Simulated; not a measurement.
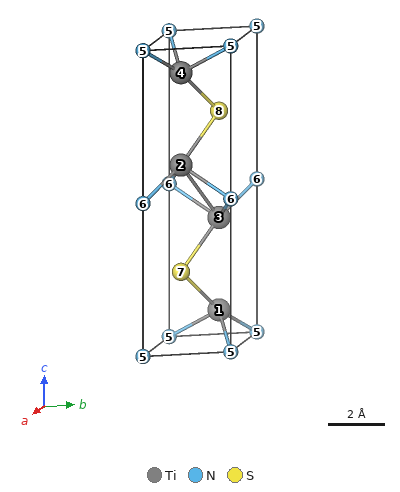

*The structure as given in the input (ball-and-stick view of the cell of the calculation, set on other vectors, seen slightly off an axis; atoms are numbered from 1 in the order of the input).*

# Run report: Ti2SN, single-point calculation (part 1 of 2)

Ti2SN (P6₃/mmc, 8 atoms in the cell), computed with DFT, r2SCAN, plane waves, PAW, spin-polarised.

The structure is a generated one, with these elements put on the sites of a known structure type; it need not be a known phase. Figures and captions count atoms from 1; the log counts them from 0 in places.

## The input
```yaml
crystal:
  lattice:
    - [1.615297, 2.797775, 0.0]
    - [-1.615297, 2.797775, 0.0]
    - [0.0, 0.0, 11.271854]
  atoms:
    - { symbol: Ti, position: [0.33333, 0.33334, 0.099] }
    - { symbol: Ti, position: [0.66666, 0.66667, 0.599] }
    - { symbol: Ti, position: [0.33333, 0.33334, 0.401] }
    - { symbol: Ti, position: [0.66667, 0.66667, 0.901] }
    - { symbol: "N", position: [0.0, 0.0, 0.0] }
    - { symbol: "N", position: [0.0, 0.0, 0.5] }
    - { symbol: S, position: [0.66667, 0.66666, 0.25] }
    - { symbol: S, position: [0.33334, 0.33333, 0.75] }
kpoints:
  mp_grid: { grid: [6, 6, 2], shift: [0, 0, 0] }
magnetization:
  spin_polarized: true
scf:
  occupations: { method: fermi_dirac }
  lower_state_search: "off"
  eigensolver: { kind: davidson }
hamiltonian:
  pseudopotentials: { kind: paw }
  xc: r2scan
basis:
  ecutwfc: 500
  precision: f64
output:
  forces: true
  stress: true
  eigenvalues: true
  write_density: true
  write_potential: true
  elf: true
  volumetric_format: npy
```

Machine: 1 thread of Arm Neoverse V2, 24 GiB of memory available, shared host.

Launched with:
```bash
dft run input.yaml --threads 1 --pin off --max-ram 2560MiB --backend cpu --events-out ev --progress --plain --runs-dir out
```

## Log
```
Warning: the atoms were moved onto the symmetric positions of the space group found under crystal.symmetry.tolerance 1.0e-5 (fractional; no operation is sought that the atoms, as they stand in a round, miss by more than twice it, and no atom is moved by as much as it), and the run uses the moved positions. Before a round's move an operation carried an atom to 4.04e-5 Å from where it should land, the largest such distance. Atom 0 (counting from 0) moved farthest, by 1.87e-5 Å; the longest move in fractions of the cell, of whichever atom, is 0.74 of the tolerance, in 1 round. To run the atoms as typed, lower crystal.symmetry.tolerance until the operations that they miss are no longer found, or set crystal.symmetry.detect: false (a key that needs symmetry detection or time reversal refuses this as the deck is read). The positions used, in the order of the run's atom list: position: [0.3333333333333333, 0.3333333333333333, 0.099]; position: [0.6666666666666666, 0.6666666666666667, 0.599]; position: [0.3333333333333333, 0.3333333333333333, 0.401]; position: [0.6666666666666666, 0.6666666666666667, 0.901]; position: [0.0, 0.0, 0.0]; position: [0.0, 0.0, 0.5]; position: [0.6666666666666667, 0.6666666666666667, 0.25]; position: [0.33333333333333337, 0.33333333333333337, 0.75]; The lattice was moved too: crystal.lattice keeps the space group found at crystal.symmetry.tolerance 1.0e-5 only nearly: the operation that it misses by the most changes a squared length by the fraction 9.12e-7. The run uses the lattice that is a stretch of the typed one, with no rotation, onto the one that keeps every operation to a double's rounding (on a very oblique basis the stretch itself rounds by more); the deck's lattice vector that moved farthest moved by 8.51e-7 Å. To run the lattice as typed, set crystal.symmetry.tolerance under 9.12e-7, the least fraction by which an operation that the lattice misses changes a squared length (the same key also sets how far an atom may lie from its image, so lowering it can lose operations that the atoms keep only within it), or set crystal.symmetry.detect: false, as for the atoms. crystal.lattice made exact, in Å and degrees: [[1.6152965746910586, 2.7977757366568894, 0.0], [-1.6152965746910586, 2.7977757366568894, 0.0], [0.0, 0.0, 11.271854]]. Pasted over the deck's crystal.lattice, beside positions in fractional coordinates, it runs the same cell (given as lengths and angles, that cell in the form's own orientation, a rigid turn of the misfit's size from the one run here, for which a checkpoint.post_process_only pass over this run's state can be refused: where this run relaxes nothing, give such a pass this deck's own crystal.lattice, as typed; behind a relaxation, as crystal.lattice, the state's own cell, identity.cell in its checkpoint.json), and a matrix so pasted ends this notice, except on a very skew basis of the lattice, where the rounding of the pasted numbers themselves can read as a misfit: the cell is then moved again, and that move is told again. The lattice as run is in this notice's lattice.as_run_ang field (Run.prep()["deck_notices"] in Python, the deck_notice line of an events file, deck_notices of dft run --dry-run=json, or deck_notices in record.json in the deck's checkpoint.write directory).
band count auto-derived: 47 (N_el = 70.0; filled up to band 35; 43 by the electrons, moments and atoms)
Engine: dft, aarch64-unknown-linux-gnu
Pseudopotentials: kind: paw
Pseudopotential: Ti, paw, valence charge 12, recommended cutoff 500 eV (meta_gga), Ti.paw
Pseudopotential: N, paw, valence charge 5, recommended cutoff 500 eV (meta_gga), N.paw
Pseudopotential: S, paw, valence charge 6, recommended cutoff 500 eV (meta_gga), S.paw
Functional definition: r2SCAN
  parameter k0 = 0.174
  parameter k1 = 0.065
  parameter a1 = 4.9479
  exchange = r2scan_x(k0 = k0, k1 = k1, a1 = a1)
  correlation = r2scan_c
Crystal: 8 atoms, lattice volume = 101.880 Å³
Basis set: ecut = 500 eV, 2579 PW (Γ), exchange–correlation on 96×96×360 points (64 copies of the dense FFT grid, shifted against one another)
Bands: 47, of which v1, the nominal top of the filled ones, is band 35 counted from 1 (34 counted from 0)
Symmetry: 24 space group operations
Space group: P63/mmc (ITA 194), of the structure as read, at distance tolerance 4.7e-5 Å
k-points: 14 of 72
Non-local potential: Ti, projectors of the file, l = 0: 3, l = 1: 2, l = 2: 3, l = 3: 1
Non-local potential: N, projectors of the file, l = 0: 2, l = 1: 2, l = 2: 1
Non-local potential: S, projectors of the file, l = 0: 2, l = 1: 2, l = 2: 2
PAW form: soft (Blöchl's): semilocal exchange-correlation on the pseudo side does not see the compensation charge
PAW frozen core: Ti, regenerated for the run's functional (the file was generated under x = pbe(κ = 0.804, μ = 0.2195149727645171), c = pbe(β = 0.06672455060314922))
PAW frozen core: N, regenerated for the run's functional (the file was generated under x = pbe(κ = 0.804, μ = 0.2195149727645171), c = pbe(β = 0.06672455060314922))
PAW frozen core: S, regenerated for the run's functional (the file was generated under x = pbe(κ = 0.804, μ = 0.2195149727645171), c = pbe(β = 0.06672455060314922))
PAW one-centre angular grid: Ti, 590 points (default); XC on 160 Gauss nodes
PAW one-centre angular grid: N, 302 points (default); XC on 160 Gauss nodes
PAW one-centre angular grid: S, 302 points (default); XC on 160 Gauss nodes
Initial density: superposition of atomic densities (chi_scale 0.1, normalization cell, long waves kept (reshape's long-wave potential 0.00 eV rms))
Initial wavefunctions: pseudopotential atomic-orbital guess
Functional: x = r2scan, c = r2scan; τ floored in thin density (d = 2e-4 eV/Å³)
iter 1 solved again at ethr=6.62e-3 eV; its pass at ethr=1.00e-1 eV (dr2=4.63e0 eV) is discarded
SCF iter   1: F=-12609.671902 eV  HF=-12612.749349 eV  |F-HF|=3.08e0  |Δ(HF+E_count)|=         —  Δρ=2.09e-2 (↑2.09e-2 ↓2.09e-2)  dr2=4.47e0  dr2_τ=1.07e-1  dr2_m=0.00e0  M=0.000 μB ∫|m|=0.000 μB  β_m=0.30  ethr=6.62e-3  ⟨swp⟩=3.1  Hψ=3250  notcnv=0
preconditioner: auto → Kerker (q_TF=auto, 2.563 Å⁻¹)  [metal: Δε(μ)=0.101 eV  Ē_g=8.586 eV  σ=0.100 eV  W_gap=0.24  n_scr=38 (ndim 8)  ℏωp=22.7 eV  f_vac=0.000  D(μ)=4.69/eV (n_scr^D=52)]
spin=Collinear: Kerker preconditioning applied to the charge; magnetization (m = ρ↑ − ρ↓) channel mixes plain (no charge-response kernel on spin).
SCF iter   2: F=-12610.783898 eV  HF=-12612.899366 eV  |F-HF|=2.12e0  |Δ(HF+E_count)|=   1.50e-1  Δρ=1.61e-2 (↑1.61e-2 ↓1.61e-2)  dr2=2.79e0  dr2_τ=4.85e-3  dr2_m=0.00e0  M=0.000 μB ∫|m|=0.000 μB  β_m=0.65  ethr=6.38e-3  ⟨swp⟩=2.0  Hψ=1316  notcnv=0
iter 3 solved again at ethr=2.87e-4 eV; its pass at ethr=3.98e-3 eV (dr2=2.01e-1 eV) is discarded
SCF iter   3: F=-12610.095461 eV  HF=-12608.458886 eV  |F-HF|=1.64e0  |Δ(HF+E_count)|=    4.44e0  Δρ=5.92e-2 (↑5.92e-2 ↓5.14e-2)  dr2=2.78e-1  dr2_τ=1.56e-1  dr2_m=2.80e0  M=5.589 μB ∫|m|=5.589 μB  ethr=2.87e-4  ⟨swp⟩=4.3  Hψ=3188  notcnv=0
Mixer restart at iter 3: flushing history
SCF iter   4: F=-12612.293137 eV  HF=-12611.891263 eV  |F-HF|=4.02e-1  |Δ(HF+E_count)|=         —  Δρ=2.97e-2 (↑2.84e-2 ↓2.97e-2)  dr2=2.00e-1  dr2_τ=4.70e-2  dr2_m=7.39e-1  M=2.250 μB ∫|m|=2.485 μB  β_m=0.65  ethr=2.87e-4  ⟨swp⟩=5.5  Hψ=4504  notcnv=0  defer=2
SCF iter   5: F=-12612.473556 eV  HF=-12612.347107 eV  |F-HF|=1.26e-1  |Δ(HF+E_count)|=   4.56e-1  Δρ=1.64e-2 (↑1.64e-2 ↓1.54e-2)  dr2=6.06e-2  dr2_τ=5.07e-3  dr2_m=2.30e-1  M=1.760 μB ∫|m|=2.006 μB  β_m=0.82  ethr=2.86e-4  ⟨swp⟩=4.4  Hψ=3244  notcnv=0
SCF iter   6: F=-12612.566123 eV  HF=-12612.607341 eV  |F-HF|=4.12e-2  |Δ(HF+E_count)|=   2.60e-1  Δρ=8.63e-3 (↑4.71e-3 ↓8.63e-3)  dr2=7.63e-2  dr2_τ=5.25e-3  dr2_m=2.86e-2  M=0.962 μB ∫|m|=1.149 μB  β_m=0.79  ethr=8.66e-5  ⟨swp⟩=5.4  Hψ=4390  notcnv=0  defer=1
SCF iter   7: F=-12612.633260 eV  HF=-12612.631041 eV  |F-HF|=2.22e-3  |Δ(HF+E_count)|=   2.37e-2  Δρ=3.57e-3 (↑3.57e-3 ↓2.81e-3)  dr2=6.03e-3  dr2_τ=4.55e-4  dr2_m=9.04e-3  M=0.596 μB ∫|m|=0.731 μB  β_m=0.89  ethr=8.66e-5  ⟨swp⟩=4.7  Hψ=3525  notcnv=0
SCF iter   8: F=-12612.650193 eV  HF=-12612.649951 eV  |F-HF|=2.43e-4  |Δ(HF+E_count)|=   1.89e-2  Δρ=8.06e-4 (↑8.06e-4 ↓7.33e-4)  dr2=6.33e-4  dr2_τ=3.71e-5  dr2_m=3.83e-4  M=0.071 μB ∫|m|=0.118 μB  β_m=0.95  ethr=8.62e-6  ⟨swp⟩=5.2  Hψ=4466  notcnv=0
SCF iter   9: F=-12612.651025 eV  HF=-12612.650934 eV  |F-HF|=9.10e-5  |Δ(HF+E_count)|=   9.83e-4  Δρ=3.66e-4 (↑3.66e-4 ↓3.16e-4)  dr2=1.30e-4  dr2_τ=6.23e-6  dr2_m=9.35e-5  M=0.051 μB ∫|m|=0.073 μB  β_m=0.97  ethr=9.04e-7  ⟨swp⟩=5.2  Hψ=3803  notcnv=0
Mixer restart at iter 9: flushing history
SCF iter  10: F=-12612.651349 eV  HF=-12612.651351 eV  |F-HF|=2.45e-6  |Δ(HF+E_count)|=         —  Δρ=4.71e-5 (↑4.71e-5 ↓4.71e-5)  dr2=1.01e-5  dr2_τ=2.40e-7  dr2_m=0.00e0  M=0.000 μB ∫|m|=0.000 μB  β_m=0.97  ethr=1.86e-7  ⟨swp⟩=5.7  Hψ=2128  notcnv=0
SCF iter  11: F=-12612.651349 eV  HF=-12612.651353 eV  |F-HF|=3.59e-6  |Δ(HF+E_count)|=   2.03e-6  Δρ=2.90e-5 (↑2.90e-5 ↓2.90e-5)  dr2=5.39e-6  dr2_τ=1.24e-7  dr2_m=0.00e0  M=0.000 μB ∫|m|=0.000 μB  β_m=0.93  ethr=1.45e-8  ⟨swp⟩=4.1  Hψ=1514  notcnv=0
SCF iter  12: F=-12612.651352 eV  HF=-12612.651353 eV  |F-HF|=6.98e-7  |Δ(HF+E_count)|=   2.58e-7  Δρ=1.52e-5 (↑1.52e-5 ↓1.52e-5)  dr2=1.42e-6  dr2_τ=3.42e-8  dr2_m=0.00e0  M=0.000 μB ∫|m|=0.000 μB  β_m=0.92  ethr=7.70e-9  ⟨swp⟩=4.3  Hψ=1451  notcnv=0
SCF iter  13: F=-12612.651353 eV  HF=-12612.651353 eV  |F-HF|=2.08e-7  |Δ(HF+E_count)|=   3.67e-8  Δρ=8.27e-6 (↑8.27e-6 ↓8.27e-6)  dr2=4.04e-7  dr2_τ=2.00e-9  dr2_m=0.00e0  M=0.000 μB ∫|m|=0.000 μB  β_m=0.91  ethr=2.03e-9  ⟨swp⟩=3.2  Hψ=1263  notcnv=0
SCF iter  14: F=-12612.651353 eV  HF=-12612.651353 eV  |F-HF|=2.44e-9  |Δ(HF+E_count)|=   4.67e-9  Δρ=1.30e-6 (↑1.30e-6 ↓1.30e-6)  dr2=1.10e-8  dr2_τ=2.04e-10  dr2_m=0.00e0  M=0.000 μB ∫|m|=0.000 μB  ethr=5.77e-10  ⟨swp⟩=4.2  Hψ=1539  notcnv=0
SCF 1 converged in 14 iterations: F = -12612.651353 eV  dr2 = 1.10e-8
  Residual-converged pass: ⟨swp⟩=7.0  Hψ=2851  notcnv=0  max |occ|·‖R‖ = 9.7e-9 eV (tolerance 1.0e-8 eV)  dr2=1.02e-8  dr2_τ=2.45e-10  dr2_m=0.00e0  dr2_onsite=1.07e-9  max |Δocc| = 3.7e-8
  greatest PAW one-centre occupation: 1.002 electrons in one spin orbital (limit 2), on the Ti atom at site 3 (counted from 0), in its partial waves of l = 1
```

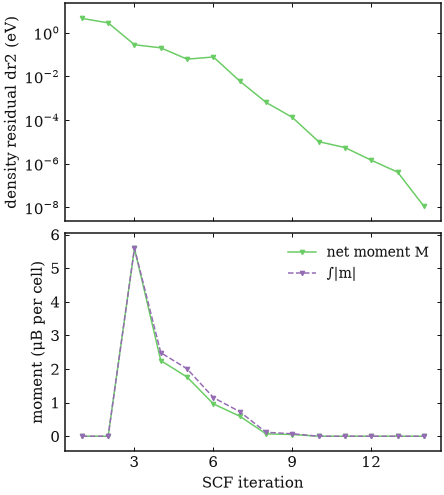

*Convergence of the self-consistent field: density residual dr2 and magnetic moment against the SCF iteration.*

The residual falls almost steadily, with no more than small rises. The net moment starts and ends at 0.0 μB per cell, with excursions between 0.0 and 5.6 on the way, and ∫|m| falls to zero.

Time and hardware: the run behind this (8 atoms in its input) took 32 s of wall time on one thread of Arm Neoverse V2. The machine was shared, and the program was a development build.
